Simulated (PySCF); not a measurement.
# C7H15PSi: what the fields show

Input

```
{"job": {"kind": "nmr", "xc": "PBE0", "basis": "pcSseg-1"}, "charge": 0, "multiplicity": 1}
C      0.757784     2.220817     1.938199
C      0.620826     1.536784     0.957977
P      0.463863     0.691264    -0.583740
C      1.659267    -0.678317    -0.215514
Si     3.435309    -0.030706    -0.452759
C     -1.222030    -0.128251    -0.264834
C     -1.283614    -0.931327     1.030203
C     -1.519199    -1.026682    -1.464899
C     -2.234041     1.017295    -0.218937
H      0.870623     2.782463     2.819741
H      1.467833    -1.486356    -0.923894
H      1.507286    -1.058852     0.794675
H      3.675832     1.099716     0.443528
H      3.600374     0.381196    -1.847718
H      4.362569    -1.124036    -0.143181
H     -0.964816    -0.324817     1.877014
H     -0.655396    -1.818499     0.976450
H     -2.307881    -1.257839     1.210102
H     -0.810552    -1.851928    -1.521069
H     -1.456863    -0.457626    -2.392063
H     -2.521422    -1.446771    -1.386524
H     -3.248729     0.628511    -0.139711
H     -2.042510     1.661839     0.637620
H     -2.166246     1.621887    -1.123112
```

Launched as:

```sh
OMP_NUM_THREADS=1 python probes_run.py task.json out
```

Geometry: GFN2-xTB.

Method: PBE0/pcSseg-1, SCF density, gas phase, non-relativistic (PySCF 2.14.0).

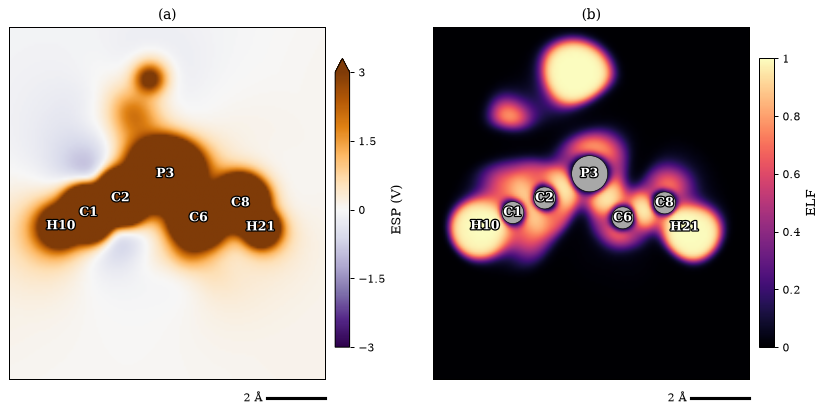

Figure 1. (a) molecular electrostatic potential; (b) ELF on the plane of atoms C6, C8 and H21. Grey discs cover the atomic cores in the ELF map.

> What do the fields say about this system?

The plane passes through C, P and H nuclei. C–C (1.20 Å): the ELF peaks at about 0.85 between the atoms; a short, multiple covalent bond. C–P (1.77 Å): the ELF peaks at about 0.95 between the atoms, as expected for localised, covalent bonding. C–H (1.05 Å): the ELF climbs to about 1 towards the hydrogen, as it does in any bond to H (a covalent bond by its length). C–P (1.90 Å): the ELF peaks at about 0.95 between the atoms: a shared electron pair. In this plane, outside the dense part of the molecule, the potential is most negative (−0.9 V) near C1.

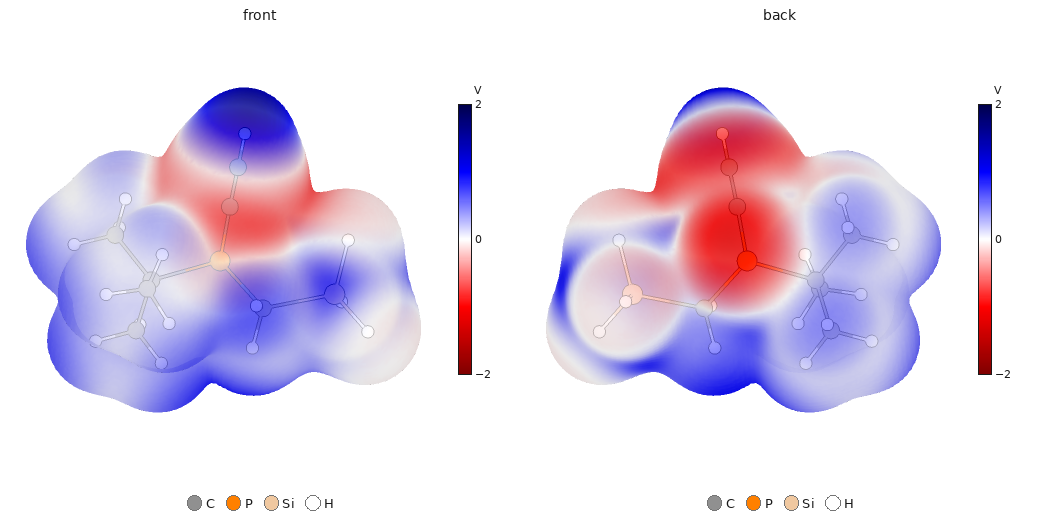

Figure 2. The electrostatic potential painted on the density surface at 0.002 e/bohr³, seen from the front and from behind; the colour scale runs from red (negative) to blue (positive).

> Where is the surface potential most negative and most positive?

The most negative region (about −1.1 V) lies over P3, the most positive (about +1.6 V) over H10.

Time and hardware: the PBE0/pcSseg-1 NMR shielding run behind this (24 atoms in its input) took 2 min of wall time on one thread of Intel Xeon Platinum 8259CL, with a peak memory of 1.1 GiB. The host was shared with other jobs.
